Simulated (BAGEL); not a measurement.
# C4H2N+ (SMILES C#C[c+]1cn1): HF/def2-SVP (density fitting with qzvpp-jkfit)

What is the vertical singlet–triplet gap of C4H2N+ at HF/def2-SVP (density fitting with qzvpp-jkfit)? 

The calculation is run with BAGEL 1.2.2.

4 further runs of the same task are left out: 2 that didn't finish, 2 set aside as unsound or not needed. Runs told in other sessions of the task aren't counted.

**1. The system as given**

C4H2N+ has 7 atoms, charge +1, and is taken as a singlet. As SMILES, `C#C[c+]1cn1`. The shape is that of a GFN2-xTB optimisation.

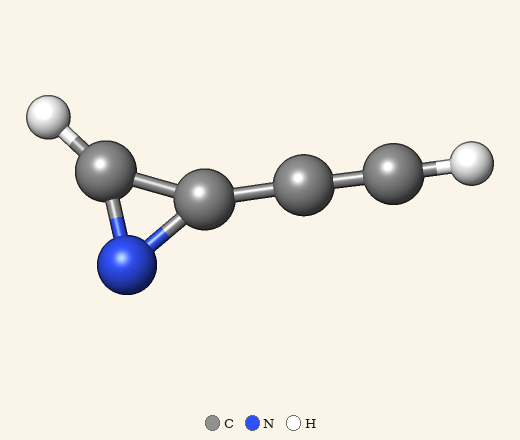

Viewed from a chosen angle; carbon grey, nitrogen blue, hydrogen white.

**2. The energy at HF/def2-SVP (density fitting with qzvpp-jkfit)**

The input, calc.json:

```json
{ "bagel" : [

{
  "title" : "molecule",
  "basis" : "svp",
  "df_basis" : "qzvpp-jkfit",
  "angstrom" : true,
  "geometry" : [
    { "atom" : "C", "xyz" : [      -0.940940,       0.721240,       1.754090 ] },
    { "atom" : "C", "xyz" : [      -0.416150,       0.385140,       0.710280 ] },
    { "atom" : "C", "xyz" : [       0.160170,       0.035440,      -0.456210 ] },
    { "atom" : "C", "xyz" : [       0.817790,      -0.805920,      -1.340660 ] },
    { "atom" : "N", "xyz" : [       0.501730,       0.398190,      -1.727920 ] },
    { "atom" : "H", "xyz" : [      -1.399500,       1.003170,       2.668070 ] },
    { "atom" : "H", "xyz" : [       1.276900,      -1.737260,      -1.607630 ] }
  ]
},

{ "title" : "hf", "charge" : 1 },

{ "title" : "print", "file" : "orbitals.molden", "orbitals" : true }

]}
```

Launch:

```bash
BAGEL_NUM_THREADS=1 BAGEL calc.json > calc.out
```

The log of the run:

```text
* using 1 threads per process

  ===============================================================
  ===============================================================

  *** Geometry ***

  { "atom" : "C", "xyz" : [     -1.778119,      1.362946,      3.314750 ] },
  { "atom" : "C", "xyz" : [     -0.786410,      0.727809,      1.342235 ] },
  { "atom" : "C", "xyz" : [      0.302677,      0.066972,     -0.862112 ] },
  { "atom" : "C", "xyz" : [      1.545399,     -1.522968,     -2.533480 ] },
  { "atom" : "N", "xyz" : [      0.948132,      0.752470,     -3.265296 ] },
  { "atom" : "H", "xyz" : [     -2.644672,      1.895717,      5.041922 ] },
  { "atom" : "H", "xyz" : [      2.412991,     -3.282946,     -3.037980 ] },

  Number of auxiliary basis functions:      413

  Since a DF basis is specified, we compute 2- and 3-index integrals:
    o Being stored without compression. Storage requirement is 0.021 GB

  Number of basis functions:       80
  Number of electrons      :       33

    * METHOD: MOLECULE                             0.16

  *** RHF ***

  === Nuclear Repulsion ===
   125.0014555425

      * DIIS with orbital gradients will be used.

  === RHF iteration (svp) ===
      0       -206.37779760          0.01412934           0.05
      1       -206.46241256          0.00722972           0.05
      2       -206.48052569          0.00255513           0.05
      3       -206.48349215          0.00078967           0.05
      4       -206.48377091          0.00019639           0.05
      5       -206.48381423          0.00010954           0.05
      6       -206.48382690          0.00006631           0.05
      7       -206.48383416          0.00002607           0.05
      8       -206.48383557          0.00001437           0.05
      9       -206.48383580          0.00001007           0.05
     10       -206.48383594          0.00000474           0.05
     11       -206.48383598          0.00000223           0.05
     12       -206.48383598          0.00000098           0.04
     13       -206.48383598          0.00000047           0.05
     14       -206.48383598          0.00000016           0.04
     15       -206.48383598          0.00000011           0.04
     16       -206.48383598          0.00000006           0.05
     17       -206.48383598          0.00000004           0.04
     18       -206.48383598          0.00000002           0.04
     19       -206.48383598          0.00000001           0.04
     20       -206.48383598          0.00000001           0.04
    * SCF iteration converged.

    * Permanent dipole moment:
           (   -0.177590,     0.918746,    -0.461057) a.u.

    * METHOD: HF                                   1.07

    * METHOD: PRINT                                0.01

  ===============================================================
```

Run time: 1.4 s. Hardware: 1 thread of Arm Neoverse V2, shared host.

**3. The triplet at the same level**

The input, input.json:

```json
{ "bagel": [

{
  "title": "molecule",
  "basis": "svp",
  "df_basis": "qzvpp-jkfit",
  "angstrom": "true",
  "geometry": [
    { "atom": "C", "xyz": [      -0.940940,       0.721240,       1.754090 ] },
    { "atom": "C", "xyz": [      -0.416150,       0.385140,       0.710280 ] },
    { "atom": "C", "xyz": [       0.160170,       0.035440,      -0.456210 ] },
    { "atom": "C", "xyz": [       0.817790,      -0.805920,      -1.340660 ] },
    { "atom": "N", "xyz": [       0.501730,       0.398190,      -1.727920 ] },
    { "atom": "H", "xyz": [      -1.399500,       1.003170,       2.668070 ] },
    { "atom": "H", "xyz": [       1.276900,      -1.737260,      -1.607630 ] }
  ]
},

{
  "title": "uhf",
  "charge": 1,
  "nopen": 2
},

{
  "title": "print",
  "file": "orbitals.molden",
  "orbitals": "true"
}

]}
```

Launch:

```bash
BAGEL_NUM_THREADS=1 BAGEL input.json > input.out
```

The log of the run:

```text
* using 1 threads per process

  ===============================================================
  ===============================================================

  *** Geometry ***

  { "atom" : "C", "xyz" : [     -1.778119,      1.362946,      3.314750 ] },
  { "atom" : "C", "xyz" : [     -0.786410,      0.727809,      1.342235 ] },
  { "atom" : "C", "xyz" : [      0.302677,      0.066972,     -0.862112 ] },
  { "atom" : "C", "xyz" : [      1.545399,     -1.522968,     -2.533480 ] },
  { "atom" : "N", "xyz" : [      0.948132,      0.752470,     -3.265296 ] },
  { "atom" : "H", "xyz" : [     -2.644672,      1.895717,      5.041922 ] },
  { "atom" : "H", "xyz" : [      2.412991,     -3.282946,     -3.037980 ] },

  Number of auxiliary basis functions:      413

  Since a DF basis is specified, we compute 2- and 3-index integrals:
    o Being stored without compression. Storage requirement is 0.021 GB

  Number of basis functions:       80
  Number of electrons      :       33

    * METHOD: MOLECULE                             0.16

  *** Open-shell HF ***

  === Nuclear Repulsion ===
   125.0014555425

      * DIIS with orbital gradients will be used.

  === UHF iteration (svp) ===
      0       -206.22473926          0.02758984           0.09
      1       -206.32883911          0.01651922           0.09
      2       -206.35516985          0.01058676           0.09
      3       -206.37068103          0.00171534           0.09
      4       -206.37611917          0.00134326           0.10
      5       -206.37760649          0.00103180           0.09
      6       -206.38105025          0.00087193           0.09
      7       -206.38330880          0.00064344           0.09
      8       -206.38422432          0.00049307           0.09
      9       -206.38498422          0.00040344           0.09
[... 22 lines of this table left out ...]
     32       -206.38694805          0.00000002           0.09
     33       -206.38694805          0.00000001           0.09
     34       -206.38694805          0.00000001           0.09
     35       -206.38694805          0.00000001           0.09
    * SCF iteration converged.

    * S^2 (UHF) is 2.2136

    * Permanent dipole moment:
           (    0.298430,     0.695617,    -1.488577) a.u.

    * METHOD: UHF                                  3.42

    * METHOD: PRINT                                0.01

  ===============================================================
```

Run time: 3.9 s. Hardware: 1 thread of Arm Neoverse V2, shared host.

**4. Summary of results**

Level: HF/def2-SVP (density fitting with qzvpp-jkfit).

| quantity | value |
| --- | --- |
| singlet: total energy | -206.48384 Eh |
| singlet: HOMO energy | -17.18 eV |
| singlet: LUMO energy | -5.00 eV |
| singlet: HOMO–LUMO gap | 12.18 eV |
| triplet: total energy | -206.38695 Eh |
| triplet: ⟨S²⟩ | 2.214 |
| vertical energy of the triplet above the singlet | 2.636 eV |

In words: At this shape the triplet lies 2.64 eV (254 kJ/mol) above the singlet. ⟨S²⟩ (triplet) is 2.21 where a pure triplet has 2.00: the reference is spin-contaminated.
